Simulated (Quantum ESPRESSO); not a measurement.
CoO: projected density-of-states run (part 1 of 3)

System: CoO (2 atoms in the cell).
Method: Kohn-Sham DFT of a periodic cell, PBE, DFT+U, PseudoDojo 0.4.1 SR PBE standard, spin-polarised (Quantum ESPRESSO 7.5).

The structure was built on a prototype by a generator; it need not be a known phase.

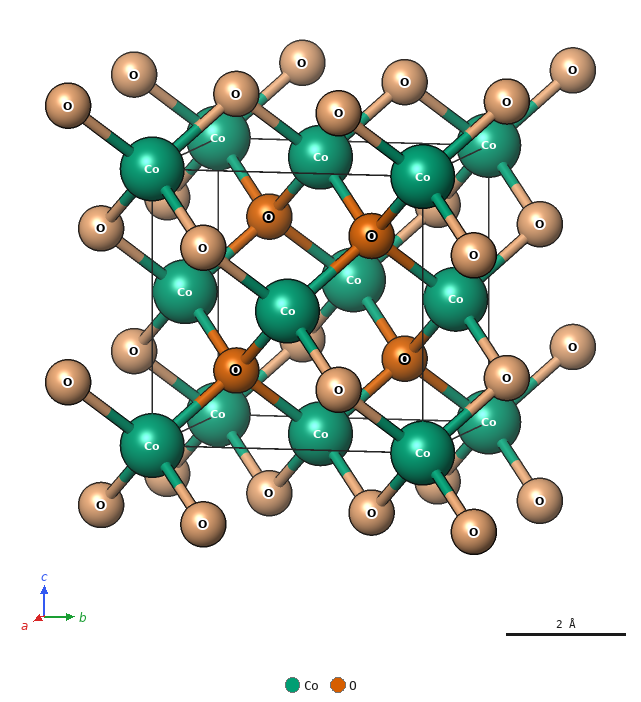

**Figure 1.** The input geometry (ball-and-stick view of the cell 4 times as large as that of the calculation, set on its symmetry axes, seen slightly off an axis; neighbours outside the cell are drawn fainter).

**Input**
```
&CONTROL
  calculation = 'scf'
  prefix = 'pwscf'
  outdir = './tmp'
  pseudo_dir = './pseudo'
  tprnfor = .true.
  disk_io = 'low'
/
&SYSTEM
  ibrav = 0
  nat = 2
  ntyp = 2
  ecutwfc = 96
  nbnd = 21
  occupations = 'smearing'
  smearing = 'gaussian'
  degauss = 0.00367493
  nspin = 2
  starting_magnetization(1) = 0.1765
  starting_magnetization(2) = 0
  tot_magnetization = 3
  nosym = .true.
/
&ELECTRONS
  conv_thr = 8d-08
  electron_maxstep = 120
  mixing_beta = 0.3
  mixing_ndim = 12
  startingpot = 'file'
  mixing_fixed_ns = 8
/
ATOMIC_SPECIES
Co    58.9332 Co.upf
O     15.9990 O.upf
CELL_PARAMETERS angstrom
   0.0000000000    2.3436418400    2.3436418400
   2.3436418400    0.0000000000    2.3436418400
   2.3436418400    2.3436418400    0.0000000000
ATOMIC_POSITIONS crystal
Co     0.0000000000    0.0000000000    0.0000000000
O      0.2500000000    0.2500000000    0.2500000000
K_POINTS automatic
4 4 4 0 0 0
HUBBARD {ortho-atomic}
U Co-3d 4.0
```

**File nscf.in**
```
&CONTROL
  calculation = 'nscf'
  prefix = 'pwscf'
  outdir = './tmp'
  pseudo_dir = './pseudo'
  disk_io = 'low'
/
&SYSTEM
  ibrav = 0
  nat = 2
  ntyp = 2
  ecutwfc = 96
  nbnd = 21
  occupations = 'tetrahedra_opt'
  nspin = 2
  starting_magnetization(1) = 0.1765
  starting_magnetization(2) = 0
  nosym = .true.
/
&ELECTRONS
  conv_thr = 1d-08
  electron_maxstep = 120
  mixing_beta = 0.3
  mixing_ndim = 12
  startingpot = 'file'
  mixing_fixed_ns = 8
/
ATOMIC_SPECIES
Co    58.9332 Co.upf
O     15.9990 O.upf
CELL_PARAMETERS angstrom
   0.0000000000    2.3436418400    2.3436418400
   2.3436418400    0.0000000000    2.3436418400
   2.3436418400    2.3436418400    0.0000000000
ATOMIC_POSITIONS crystal
Co     0.0000000000    0.0000000000    0.0000000000
O      0.2500000000    0.2500000000    0.2500000000
K_POINTS automatic
6 6 6 0 0 0
HUBBARD {ortho-atomic}
U Co-3d 4.0
```

**File projwfc.in**
```
&PROJWFC
  prefix = 'pwscf'
  outdir = './tmp'
  filpdos = 'p'
  Emin = -15
  Emax = 10
  DeltaE = 0.05
/
```

**File start.in**
```
&CONTROL
  calculation = 'scf'
  prefix = 'pwscf'
  outdir = './tmp'
  pseudo_dir = './pseudo'
  disk_io = 'nowf'
/
&SYSTEM
  ibrav = 0
  nat = 2
  ntyp = 2
  ecutwfc = 96
  nbnd = 21
  occupations = 'smearing'
  smearing = 'gaussian'
  degauss = 0.00367493
  nspin = 2
  starting_magnetization(1) = 0.1765
  starting_magnetization(2) = 0
  tot_magnetization = 3
  nosym = .true.
/
&ELECTRONS
  conv_thr = 8d-08
  electron_maxstep = 1
  mixing_beta = 0.3
  mixing_ndim = 12
  scf_must_converge = .false.
/
ATOMIC_SPECIES
Co    58.9332 Co.upf
O     15.9990 O.upf
CELL_PARAMETERS angstrom
   0.0000000000    2.3436418400    2.3436418400
   2.3436418400    0.0000000000    2.3436418400
   2.3436418400    2.3436418400    0.0000000000
ATOMIC_POSITIONS crystal
Co     0.0000000000    0.0000000000    0.0000000000
O      0.2500000000    0.2500000000    0.2500000000
K_POINTS automatic
4 4 4 0 0 0
HUBBARD {ortho-atomic}
U Co-3d 4.0
```

Machine: 1 thread of Arm Neoverse V2, 24 GiB of memory available, shared host.

Command:
```bash
OMP_NUM_THREADS=1 pw.x -in start.in > start.out
cp occup.txt tmp/pwscf.save/occup.txt
OMP_NUM_THREADS=1 pw.x -in pw.in > pw.out
OMP_NUM_THREADS=1 pw.x -in nscf.in > nscf.out
OMP_NUM_THREADS=1 projwfc.x -in projwfc.in > projwfc.out
```

**What the program printed**
```
This program is part of the open-source Quantum ESPRESSO suite
     for quantum simulation of materials; please cite
         "P. Giannozzi et al., J. Phys.:Condens. Matter 21 395502 (2009);
         "P. Giannozzi et al., J. Phys.:Condens. Matter 29 465901 (2017);
         "P. Giannozzi et al., J. Chem. Phys. 152 154105 (2020);
          URL
     in publications or presentations arising from this work. More details at

     G-vector sticks info
     --------------------
     sticks:   dense  smooth     PW     G-vecs:    dense   smooth      PW
     Sum        1039    1039    313                22219    22219    3695

     Using Slab Decomposition

     bravais-lattice index     =            0
     lattice parameter (alat)  =       6.2633  a.u.
     unit-cell volume          =     173.7402 (a.u.)^3
     number of atoms/cell      =            2
     number of atomic types    =            2
     number of electrons       =        23.00 (up:  13.00, down:  10.00)
     number of Kohn-Sham states=           21
     kinetic-energy cutoff     =      96.0000  Ry
     charge density cutoff     =     384.0000  Ry
     scf convergence threshold =      8.0E-08
     mixing beta               =       0.3000
     number of iterations used =           12  plain     mixing
     Exchange-correlation= PBE
                           (   1   4   3   4   0   0   0)
     Hubbard projectors: ortho-atomic
     Hubbard parameters of DFT+U (Dudarev formulation) in eV:
     U(Co-3d) =  4.0000

     Internal variables: lda_plus_u =T, lda_plus_u_kind = 0

     Internal variables: orbital_resolved =F, hub_pot_fix =F, apply_U = F

     celldm(1)=   6.263327  celldm(2)=   0.000000  celldm(3)=   0.000000
     celldm(4)=   0.000000  celldm(5)=   0.000000  celldm(6)=   0.000000

     crystal axes: (cart. coord. in units of alat)
               a(1) = (   0.000000   0.707107   0.707107 )
               a(2) = (   0.707107   0.000000   0.707107 )
               a(3) = (   0.707107   0.707107   0.000000 )

     reciprocal axes: (cart. coord. in units 2 pi/alat)
               b(1) = ( -0.707107  0.707107  0.707107 )
               b(2) = (  0.707107 -0.707107  0.707107 )
               b(3) = (  0.707107  0.707107 -0.707107 )

     PseudoPot. # 1 for Co read from file:
     Co.upf
     Pseudo is Norm-conserving + core correction, Zval = 17.0
     Generated using ONCVPSP code by D. R. Hamann
     Using radial grid of 1388 points,  6 beta functions with:
                l(1) =   0
                l(2) =   0
                l(3) =   1
                l(4) =   1
                l(5) =   2
                l(6) =   2

     PseudoPot. # 2 for O  read from file:
     O.upf
     Pseudo is Norm-conserving + core correction, Zval =  6.0
     Generated using ONCVPSP code by D. R. Hamann
     Using radial grid of  936 points,  5 beta functions with:
                l(1) =   0
                l(2) =   0
                l(3) =   1
                l(4) =   1
                l(5) =   2

     atomic species   valence    mass     pseudopotential
     Co               17.00    58.93320     Co( 1.00)
     O                 6.00    15.99900     O ( 1.00)

     Starting magnetic structure
     atomic species   magnetization
     Co              0.176
     O               0.000

     No symmetry found

   Cartesian axes

     site n.     atom                  positions (alat units)
         1        Co     tau(   1) = (   0.0000000   0.0000000   0.0000000  )
         2        O      tau(   2) = (   0.3535534   0.3535534   0.3535534  )

     number of k points=    36  Gaussian smearing, width (Ry)=  0.0037
                       cart. coord. in units 2pi/alat
        k(    1) = (   0.0000000   0.0000000   0.0000000), wk =   0.0156250
        k(    2) = (   0.1767767   0.1767767  -0.1767767), wk =   0.0312500
        k(    3) = (  -0.3535534  -0.3535534   0.3535534), wk =   0.0156250
        k(    4) = (   0.1767767  -0.1767767   0.1767767), wk =   0.0312500
        k(    5) = (   0.3535534   0.0000000   0.0000000), wk =   0.0312500
        k(    6) = (  -0.1767767  -0.5303301   0.5303301), wk =   0.0312500
        k(    7) = (   0.0000000  -0.3535534   0.3535534), wk =   0.0312500
        k(    8) = (  -0.3535534   0.3535534  -0.3535534), wk =   0.0156250
        k(    9) = (  -0.1767767   0.5303301  -0.5303301), wk =   0.0312500
        k(   10) = (  -0.7071068   0.0000000   0.0000000), wk =   0.0156250
        k(   11) = (  -0.1767767   0.1767767   0.1767767), wk =   0.0312500
        k(   12) = (   0.0000000   0.3535534   0.0000000), wk =   0.0312500
        k(   13) = (  -0.5303301  -0.1767767   0.5303301), wk =   0.0312500
        k(   14) = (  -0.3535534   0.0000000   0.3535534), wk =   0.0312500
        k(   15) = (   0.0000000   0.0000000   0.3535534), wk =   0.0312500
        k(   16) = (   0.1767767   0.1767767   0.1767767), wk =   0.0312500
        k(   17) = (  -0.3535534  -0.3535534   0.7071068), wk =   0.0312500
        k(   18) = (  -0.1767767  -0.1767767   0.5303301), wk =   0.0312500
        k(   19) = (  -0.5303301   0.5303301  -0.1767767), wk =   0.0312500
        k(   20) = (  -0.3535534   0.7071068  -0.3535534), wk =   0.0312500
        k(   21) = (  -0.8838835   0.1767767   0.1767767), wk =   0.0312500
        k(   22) = (  -0.7071068   0.3535534   0.0000000), wk =   0.0312500
        k(   23) = (  -0.3535534   0.3535534   0.0000000), wk =   0.0312500
        k(   24) = (  -0.1767767   0.5303301  -0.1767767), wk =   0.0312500
        k(   25) = (  -0.7071068   0.0000000   0.3535534), wk =   0.0312500
        k(   26) = (  -0.5303301   0.1767767   0.1767767), wk =   0.0312500
        k(   27) = (   0.3535534  -0.3535534  -0.3535534), wk =   0.0156250
        k(   28) = (   0.5303301  -0.1767767  -0.5303301), wk =   0.0312500
        k(   29) = (   0.0000000  -0.7071068   0.0000000), wk =   0.0156250
        k(   30) = (   0.5303301  -0.5303301  -0.1767767), wk =   0.0312500
        k(   31) = (   0.7071068  -0.3535534  -0.3535534), wk =   0.0312500
        k(   32) = (   0.1767767  -0.8838835   0.1767767), wk =   0.0312500
        k(   33) = (   0.3535534  -0.7071068   0.0000000), wk =   0.0312500
        k(   34) = (   0.0000000   0.0000000  -0.7071068), wk =   0.0156250
        k(   35) = (   0.1767767   0.1767767  -0.8838835), wk =   0.0312500
        k(   36) = (  -0.3535534  -0.3535534  -0.3535534), wk =   0.0156250

     Dense  grid:    22219 G-vectors     FFT dimensions: (  40,  40,  40)

     Generating pointlists ...
     new r_m :   0.2526 (alat units)  1.5821 (a.u.) for type    1
     new r_m :   0.2526 (alat units)  1.5821 (a.u.) for type    2

     The initial density is read from file :
     ./tmp/pwscf.save/charge-density

     Number of Hubbard iterations with fixed ns =  8

     STARTING HUBBARD OCCUPATIONS:

     =================== HUBBARD OCCUPATIONS ===================
     ------------------------ ATOM    1 ------------------------
     Tr[ns(  1)] (up, down, total) =   5.00000  2.00010  7.00010
     Atomic magnetic moment for atom   1 =   2.99990
     SPIN  1
     eigenvalues:
       1.000  1.000  1.000  1.000  1.000
     eigenvectors (columns):
       1.000  0.000  0.000  0.000  0.000
       0.000  1.000  0.000  0.000  0.000
       0.000  0.000  1.000  0.000  0.000
       0.000  0.000  0.000  1.000  0.000
       0.000  0.000  0.000  0.000  1.000
     occupation matrix ns (before diag.):
       1.000  0.000  0.000  0.000  0.000
       0.000  1.000  0.000  0.000  0.000
       0.000  0.000  1.000  0.000  0.000
       0.000  0.000  0.000  1.000  0.000
       0.000  0.000  0.000  0.000  1.000
     SPIN  2
     eigenvalues:
      -0.000  0.000  0.000  1.000  1.000
     eigenvectors (columns):
       0.617  0.067  0.718  0.185  0.256
      -0.173  0.285  0.367 -0.867 -0.059
      -0.711 -0.073  0.361  0.233  0.552
      -0.260  0.551  0.290  0.398 -0.621
       0.128  0.778 -0.368  0.041  0.491
     occupation matrix ns (before diag.):
       0.100 -0.175  0.184 -0.085  0.133
      -0.175  0.755 -0.235 -0.308 -0.065
       0.184 -0.235  0.359 -0.250  0.280
      -0.085 -0.308 -0.250  0.544 -0.289
       0.133 -0.065  0.280 -0.289  0.243

     Number of occupied Hubbard levels =    7.0001

     Atomic wfc used for Hubbard projectors are orthogonalized

     Starting wfcs are   14 randomized atomic wfcs +    7 random wfcs

     Self-consistent Calculation

     iteration #  1     ecut=    96.00 Ry     beta= 0.30
     Davidson diagonalization with overlap
     ethr =  1.00E-05,  avg # of iterations = 11.9

     =================== HUBBARD OCCUPATIONS ===================
     ------------------------ ATOM    1 ------------------------
     Tr[ns(  1)] (up, down, total) =   4.98284  3.31371  8.29655
     Atomic magnetic moment for atom   1 =   1.66913
     SPIN  1
     eigenvalues:
       0.995  0.995  0.995  0.998  0.998
     eigenvectors (columns):
      -0.000 -0.000  0.000 -0.797  0.604
       0.767 -0.488  0.415  0.000  0.000
      -0.126 -0.750 -0.649 -0.000 -0.000
       0.000  0.000  0.000 -0.604 -0.797
       0.629  0.446 -0.637 -0.000  0.000
     occupation matrix ns (before diag.):
       0.998  0.000 -0.000 -0.000  0.000
       0.000  0.995 -0.000 -0.000 -0.000
      -0.000 -0.000  0.995  0.000  0.000
      -0.000 -0.000  0.000  0.998 -0.000
       0.000 -0.000  0.000 -0.000  0.995
     SPIN  2
     eigenvalues:
       0.402  0.453  0.549  0.940  0.969
     eigenvectors (columns):
       0.152  0.107 -0.895 -0.376 -0.154
      -0.017  0.534 -0.207  0.762 -0.303
      -0.625  0.509  0.200 -0.448 -0.331
       0.105  0.579 -0.014 -0.088  0.803
       0.758  0.330  0.342 -0.264 -0.360
     occupation matrix ns (before diag.):
       0.610 -0.098  0.096 -0.047  0.042
      -0.098  0.787 -0.119 -0.158 -0.048
       0.096 -0.119  0.591 -0.115  0.150
      -0.047 -0.158 -0.115  0.789 -0.142
       0.042 -0.048  0.150 -0.142  0.536

     Number of occupied Hubbard levels =    8.2965

     RESET ns to initial values (iter <= mixing_fixed_ns)

     total energy              =    -338.02215469 Ry
     estimated scf accuracy    <       3.18638866 Ry

     total magnetization       =     3.00 Bohr mag/cell
     absolute magnetization    =     3.00 Bohr mag/cell

     iteration #  2     ecut=    96.00 Ry     beta= 0.30
     Davidson diagonalization with overlap
     ethr =  1.00E-02,  avg # of iterations =  1.9

     RESET ns to initial values (iter <= mixing_fixed_ns)

     total energy              =    -338.88645174 Ry
     estimated scf accuracy    <       0.62252150 Ry

     total magnetization       =     3.00 Bohr mag/cell
     absolute magnetization    =     3.03 Bohr mag/cell

     iteration #  3     ecut=    96.00 Ry     beta= 0.30
     Davidson diagonalization with overlap
     ethr =  2.71E-03,  avg # of iterations =  1.0

     RESET ns to initial values (iter <= mixing_fixed_ns)

     total energy              =    -338.93239718 Ry
     estimated scf accuracy    <       0.08593699 Ry

     total magnetization       =     3.00 Bohr mag/cell
     absolute magnetization    =     3.02 Bohr mag/cell

     iteration #  4     ecut=    96.00 Ry     beta= 0.30
     Davidson diagonalization with overlap
     ethr =  3.74E-04,  avg # of iterations =  1.9

     RESET ns to initial values (iter <= mixing_fixed_ns)

     total energy              =    -338.94870370 Ry
     estimated scf accuracy    <       0.01845876 Ry

     total magnetization       =     3.00 Bohr mag/cell
     absolute magnetization    =     3.01 Bohr mag/cell

     iteration #  5     ecut=    96.00 Ry     beta= 0.30
     Davidson diagonalization with overlap
     ethr =  8.03E-05,  avg # of iterations =  1.7

     RESET ns to initial values (iter <= mixing_fixed_ns)

     total energy              =    -338.95269437 Ry
     estimated scf accuracy    <       0.00873936 Ry

     total magnetization       =     3.00 Bohr mag/cell
     absolute magnetization    =     3.01 Bohr mag/cell

     iteration #  6     ecut=    96.00 Ry     beta= 0.30
     Davidson diagonalization with overlap
     ethr =  3.80E-05,  avg # of iterations =  1.2

     RESET ns to initial values (iter <= mixing_fixed_ns)

     total energy              =    -338.95338727 Ry
     estimated scf accuracy    <       0.00068555 Ry

     total magnetization       =     3.00 Bohr mag/cell
     absolute magnetization    =     3.01 Bohr mag/cell

     iteration #  7     ecut=    96.00 Ry     beta= 0.30
     Davidson diagonalization with overlap
     ethr =  2.98E-06,  avg # of iterations =  3.4

     RESET ns to initial values (iter <= mixing_fixed_ns)

     total energy              =    -338.95353173 Ry
     estimated scf accuracy    <       0.00035358 Ry

     total magnetization       =     3.00 Bohr mag/cell
     absolute magnetization    =     3.01 Bohr mag/cell

     iteration #  8     ecut=    96.00 Ry     beta= 0.30
     Davidson diagonalization with overlap
     ethr =  1.54E-06,  avg # of iterations =  1.2

     RESET ns to initial values (iter <= mixing_fixed_ns)

     total energy              =    -338.95359372 Ry
     estimated scf accuracy    <       0.00001117 Ry

     total magnetization       =     3.00 Bohr mag/cell
     absolute magnetization    =     3.01 Bohr mag/cell

     iteration #  9     ecut=    96.00 Ry     beta= 0.30
     Davidson diagonalization with overlap
     ethr =  4.86E-08,  avg # of iterations =  2.0
```

Cost: the Quantum ESPRESSO run behind this (2 atoms in its input) needed 7.7 min of wall time on one thread of Arm Neoverse V2. The machine was shared with other jobs.
